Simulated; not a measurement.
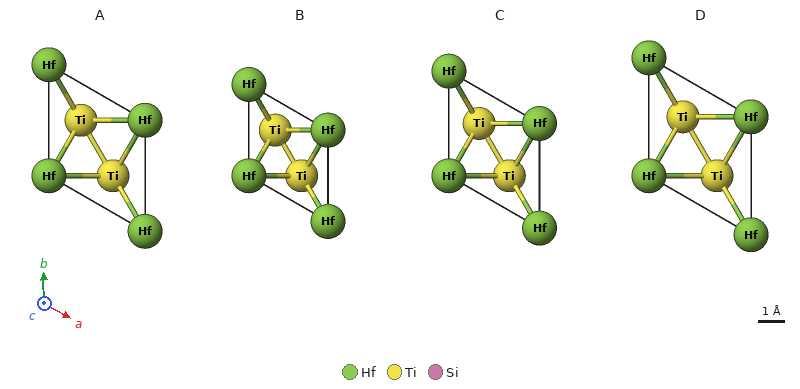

4 geometries from one relaxation of solid HfTi$_{4}$Si (a generated structure, set up in P6/mmm) (coarse preliminary run), in shuffled order. A ball-and-stick model of the cell of the calculation, seen along the c axis.

Theory: DFT PBE, scalar-relativistic, plane waves, PAW. (plane-wave cutoff 420 eV; k-point mesh 6 × 6 × 4; occupations gaussian; smearing width 0.1 eV; no spin polarisation; cell and atoms relaxed; force threshold 0.04 eV/Å; at most 70 steps)

### Put them in the order of the run, from the start to the converged end.

B, C, A, D. They are steps 0, 3, 5, 14, at +10.888 eV per cell of the calculation, +2.725 eV per cell of the calculation, +1.045 eV per cell of the calculation relative to the last. The largest moves relative to the cell, 0.063 Å, are those of Ti atoms. Si and Hf stay in place. The volume changes by +34.2 %, with a = b 3.526 → 4.555 Å (+29.2 %), c 6.983 → 5.613 Å (−19.6 %). Some distances before and after: Ti–Ti 3.536 → 2.716 Å, Hf–Si 3.492 → 2.807 Å, Ti–Ti 2.036 → 2.630 Å, Ti–Ti 3.448 → 2.897 Å. New near contacts form: Ti–Ti (3.54 → 2.72 Å). The space group stays P6/mmm (No. 191). The energy falls by 10.888 eV per cell of the calculation in 12 accepted moves (14 points after the start). The largest force component goes from 2.6 to 0.00061 eV/Å. Pressure: 68.91 GPa at the start and −0.08 GPa at the end. The SCF was repeated twice at an unchanged geometry on a basis and grid sized afresh for the cell, which shifted the energy by 0.560 eV per cell of the calculation at most. Cost: 88 s on 1 thread of AMD EPYC 7R43 64-Core Processor (Zen 3), with other jobs on the host, peak memory 0.49 GiB.
